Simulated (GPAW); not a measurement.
P (puckered monolayer), treated twice.

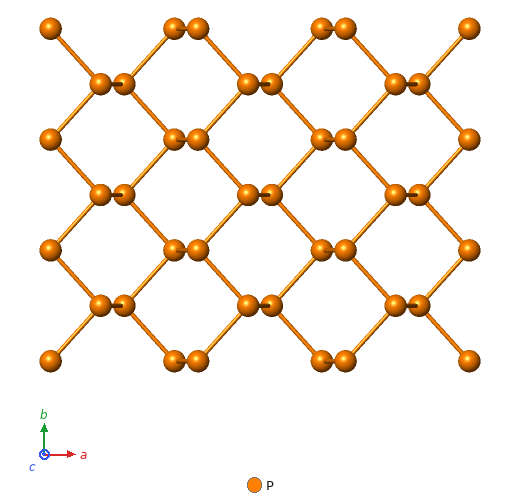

The structure (phosphorus orange). 3×3×1 cells are drawn. Some periodic images of atoms are drawn too.

The cell holds 4 atoms: 4 P. Its edges and angles: a = 4.363 Å, b = 3.278 Å, c = 13.000 Å, α = 90.0°, β = 90.0°, γ = 90.0°. Vacuum lies along c.

```
P
1.0
     4.36276    0.00000    0.00000
     0.00000    3.27805    0.00000
     0.00000    0.00000   13.00000
P
4
Direct
  0.08035 0.00000 0.58136
  0.41965 0.50000 0.58136
  0.58035 0.50000 0.41864
  0.91965 0.00000 0.41864
```

The structure was relaxed with LDA. The runs that relaxed it are not among those shown.

The first (GPAW, one-shot HSE06 on LDA, PAW, 6×8×1 mesh, static) moved the gap on the mesh from 0.58 eV to 1.24 eV.

**Question.** What gap does the second give (GPAW, one-shot Hartree-Fock on LDA, PAW, 6×8×1 mesh, static)?

5.36 eV, that is +4.12 eV from the first. Without screening, exchange opens the gap far too much.

Measured cost of this study's runs, whether or not they are used above (GPAW, P, 4 atoms, cutoff 450 eV), all on 16 MPI ranks of Arm Neoverse V2, shared host:

| run | level | k-mesh | wall time |
| --- | --- | --- | --- |
| SCF | LDA | 8×10×1 | 6.1 s |
| hybrid levels | HSE06 on LDA | 6×8×1 | 2.9 s |
| hybrid levels | Hartree-Fock on LDA | 6×8×1 | 2.6 s |

Each time is that of one step. Some steps read the files of earlier runs, which need not all be listed here.

[Paths, hosts, dates, memory and timing lines, banners, echoed tables and standing remarks are left out of the program output.]

[Logs are printed without paths, hosts, clocks, repeated set-up lines and the standing remarks that a program may print on its own settings, such as how far it seeks lower states.]

[Runs of the session that timed out or met a known fault of the program may be left out.]

[Hosts, paths, dates, database ids (printed as entryN), source tags and the programs' standing remarks are cut or masked in the printed files.]
